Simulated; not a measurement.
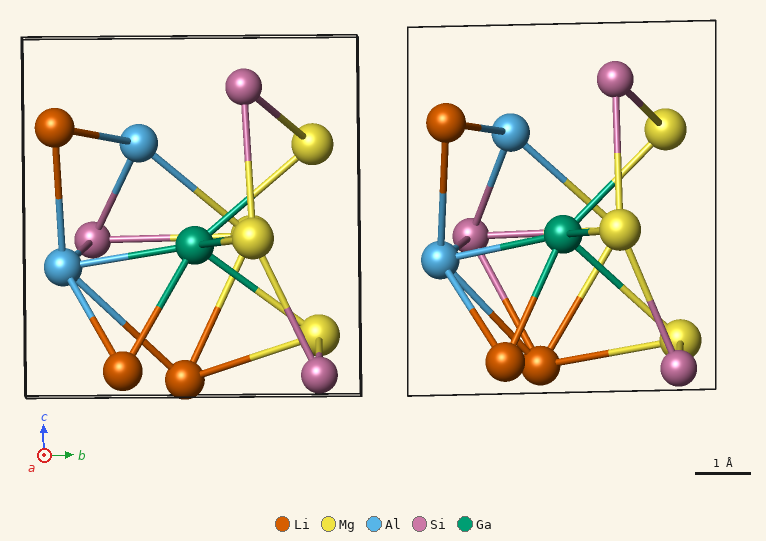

Two geometries of a crystal of Li$_{3}$Mg$_{3}$Al$_{2}$GaSi$_{3}$ (a generated structure, set up in P1) (coarse preliminary run), drawn at one scale. One is the start of a relaxation, the other its converged end. Style: ball-and-stick. Shown: the cell of the calculation, reduced to other axes, along the a axis. Lengths and directions refer to the drawn axes.

Level of theory: DFT PBE, scalar-relativistic, plane waves, PAW. Settings: plane-wave cutoff 420 eV; k-point mesh 5 × 4 × 3; occupations gaussian; smearing width 0.1 eV; no spin polarisation; cell and atoms relaxed; force threshold 0.04 eV/Å; at most 25 steps.

Question: Which geometry has the lower energy?

Answer: The left one is the relaxed one. Case: elements placed on the hcp lattice at random, relaxed further on a centred mesh. The atom that moves furthest relative to the cell is a Li atom (0.37 Å along [1 3 −2]). Largest moves by element: Li 0.37 Å, Mg 0.22 Å, Al 0.19 Å, Si 0.16 Å, Ga 0.12 Å. The drawn cell changes as follows: a 5.670 → 5.382 Å (−5.1 %), b 6.171 → 6.601 Å (+7.0 %), c 6.986 → 6.778 Å (−3.0 %), α 83.3° → 85.4°, β 75.9° → 77.2°, γ 66.4° → 68.7°; the volume changes by +0.7 %. Near-neighbour distances that change, for instance: Li–Si 3.495 → 3.015 Å, Li–Si 3.095 → 3.513 Å, Al–Si 3.231 → 2.817 Å, Li–Mg 3.531 → 3.151 Å. Bond angles that change, for instance: Mg–Li–Al 122.3° → 134.5°, Al–Li–Si 104.0° → 115.0°, Al–Li–Si 113.2° → 102.4°. The space group stays P1 (No. 1). After 6 accepted moves (7 points after the start) the energy has fallen by 12.4 meV per atom. Largest force component: 0.26 eV/Å at the start, 0.029 eV/Å at the end. Pressure: 0.15 GPa at the start and 0.00 GPa at the end. The SCF was repeated once at an unchanged geometry on a basis and grid sized afresh for the cell, which shifted the energy by 0.2 meV per atom at most. Cost: 24 s on 4 threads of AMD EPYC 9R45 96-Core Processor (Zen 5), with other jobs on the host, peak memory 0.81 GiB.
